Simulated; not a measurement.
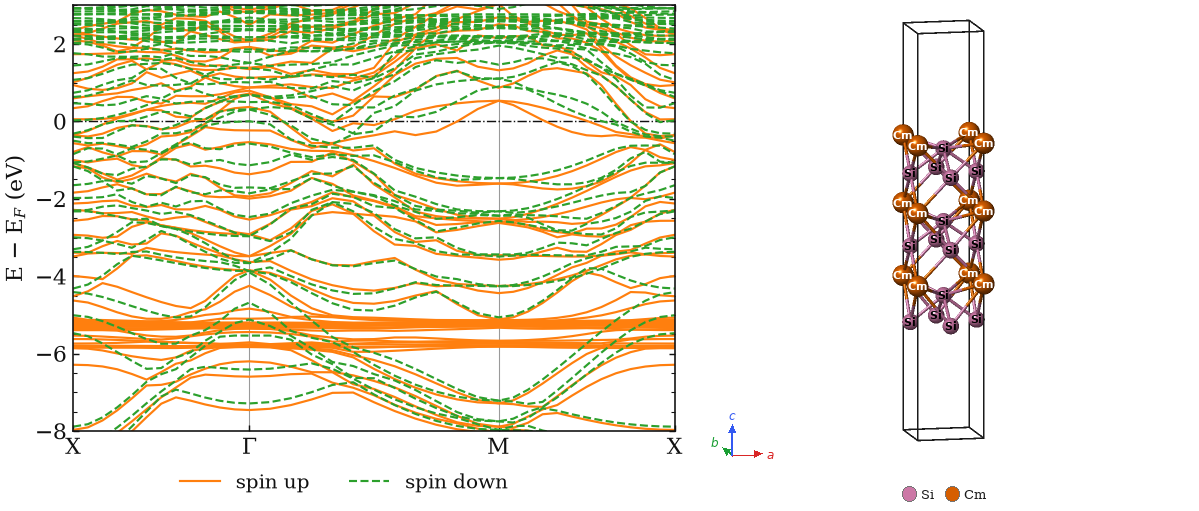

Band structure, beside the structure. Energies are counted from the Fermi level.

The material is a (100) slab cut from CmSi₃ (Pm-3m), ended by CmSi above and Si below, 12 atoms in the cell.

Computed with an electronic-structure code: DFT PBE+U, scalar-relativistic, plane waves, PAW, Ueff = 4 eV on Cm f, spin-polarised, 7×7×1 k mesh, 420 eV cutoff, Gaussian smearing of 0.1 eV.

Is there a gap at the Fermi level?

Answer. A metal: bands cross the Fermi level along this path.

On which lines of the path do bands cross the Fermi level?

Answer. Bands cross the Fermi level on every line of the path.

The run may have settled in a state above the lowest, so this need not be the ground state. Spin-orbit coupling is left out, which matters for Cm.

The PBE+U single point behind this (12 atoms in its input) took 65 s (wall time) on 4 threads of Intel Xeon 6975P-C (Granite Rapids), with a peak memory of 2.9 GiB. The host was shared with other jobs. The program was a development build.
